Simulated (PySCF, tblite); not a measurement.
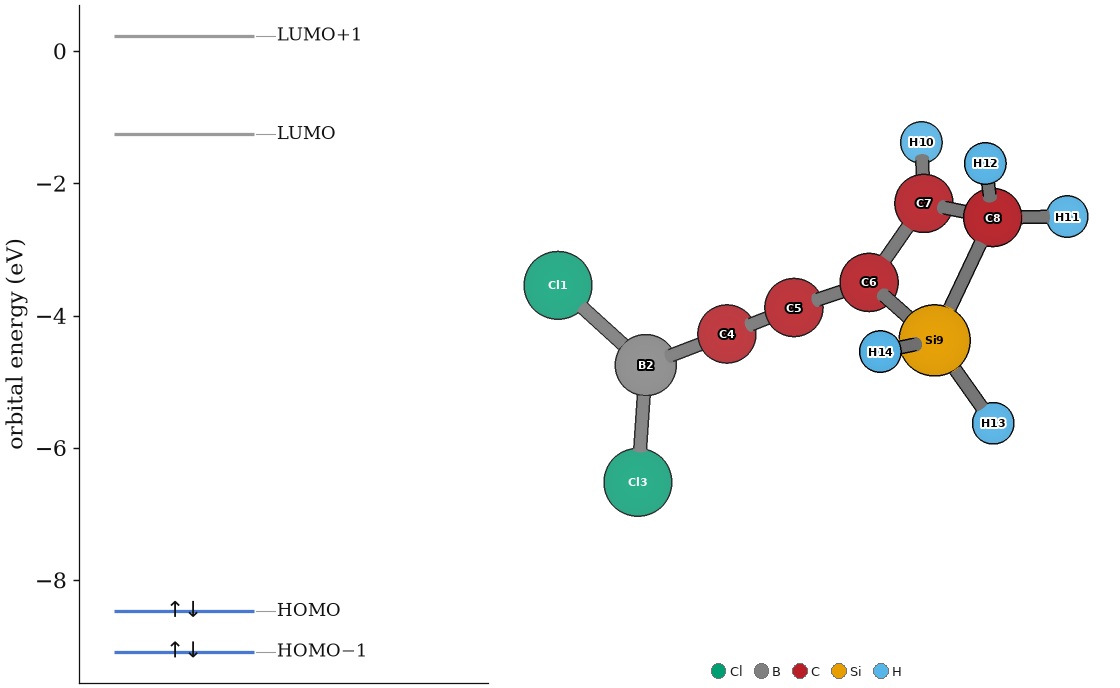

C₅H₅BCl₂Si, SMILES ClB(Cl)C#CC1=CC[SiH2]1. Kohn-Sham orbital energies near the frontier, CAM-B3LYP/def2-SVPD, PySCF, at a GFN2-xTB geometry (a minimum by its frequencies), isolated molecule; empty levels in grey, levels within 0.03 eV side by side.

Where do the frontier orbitals lie?

HOMO at −8.47 eV, LUMO at −1.26 eV, 7.21 eV apart.

List the levels with the atoms that carry most of them (a dash for levels above zero or within 0.03 eV of another, where shares mean little).

```csv
orbital,energy (eV),Löwdin shares
LUMO+1,0.23,–
LUMO,−1.26,"B2 23 %, C5 15 %, C4 15 %"
HOMO,−8.47,"C4 23 %, C7 20 %, C5 18 %"
HOMO−1,−9.08,"C4 31 %, C5 25 %, C6 13 %"
```

Caveats: the tight-binding geometry is rougher than a DFT one and adds to the error; empty levels above zero depend strongly on the basis.

Wall times with 14 atoms in the input: TDDFT CAM-B3LYP/def2-SVPD in PySCF, 73 s, on one thread of Arm Neoverse V1. The hosts were shared with other jobs.
